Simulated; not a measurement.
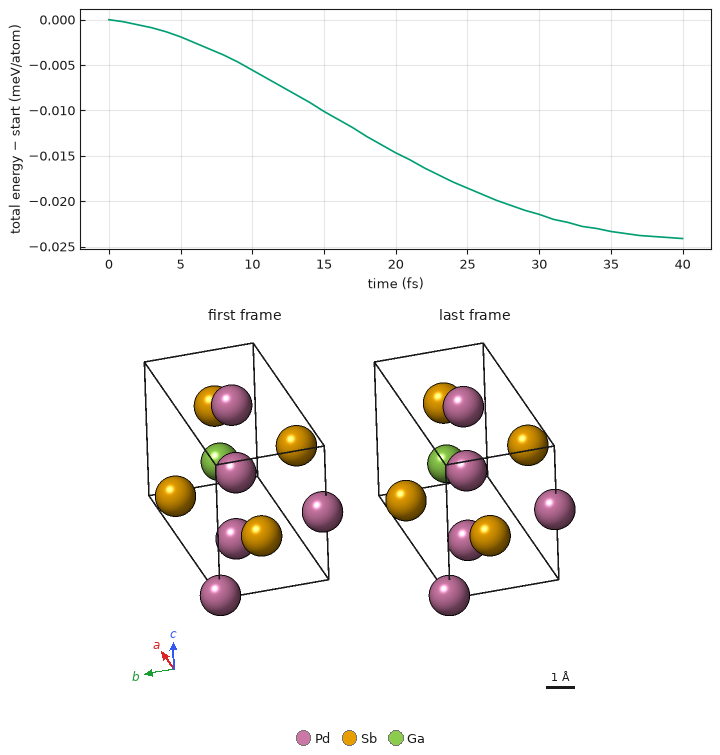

Molecular dynamics of a defect cell of composition GaSb$_{4}$Pd$_{4}$ (9 atoms in the cell), 40 fs long. Style: spheres-only. Shown: the simulation cell, from a free direction.

These are results of DFT, PAW plane waves, PBE, not measurements. Settings: plane-wave cutoff 420 eV; k-point mesh 2 × 4 × 3; Fermi-Dirac smearing 0.1 eV; constant energy (NVE); velocities drawn for 100 K; time step 1 fs.

> Check the integration.

The total energy stays between −0.024 and 0 meV per atom of its start. A straight-line fit has a slope that amounts to −0.028 meV per atom over 40 fs (under 0.1 % of the mean kinetic energy), and the ripple about it is under 0.1 % of the kinetic energy's fluctuation. With a drift under 2 % and a ripple under 7 %, the integration is accurate. The mean temperature in the second half is 884 K (standard deviation 180 K). It is well above the start because potential energy is released as heat. The potential energy is still drifting at the end, so the run hasn't reached equilibrium. The potential energy in the second half lies on average 90.1 meV per atom below the first frame.

Limits of the set-up: the k-point mesh is coarse for a cell with partly filled bands; the periodic images lie only 4.2 Å apart, so the values are limited by the cell's size.

The run took 4.8 min on 2 threads of Arm Neoverse V2 (shared host), peak memory 0.66 GiB.
